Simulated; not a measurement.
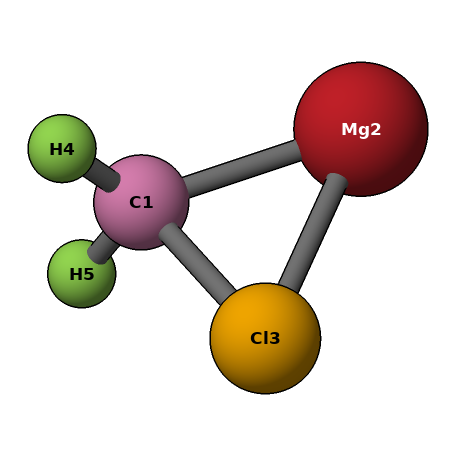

The questions are on Mulliken charges. State: charge +1, singlet. Computed geometry: PBE0-D4/def2-TZVP optimisation. No frequency run is at hand to confirm it as a minimum. Properties computed with RKS PBE0-D4/def2-TZVP.

### Which atom carries the highest charge (most positive or least negative)?

Mg2 (1.05 e).

### And the lowest?

C1 (−0.42 e).

List the Mulliken charges.

```json
{"atom": "C1", "value (e)": "−0.42"}
{"atom": "Mg2", "value (e)": "1.05"}
{"atom": "Cl3", "value (e)": "−0.06"}
{"atom": "H4", "value (e)": "0.22"}
{"atom": "H5", "value (e)": "0.22"}
```

Mulliken values depend strongly on the basis set and can even reverse the polarity of a bond.

Timing: the PBE0-D4/def2-TZVP run behind this (5 atoms in its input) took 11 s of wall time on 2 threads of Arm Neoverse V2. The host was shared, and the program was a development build.
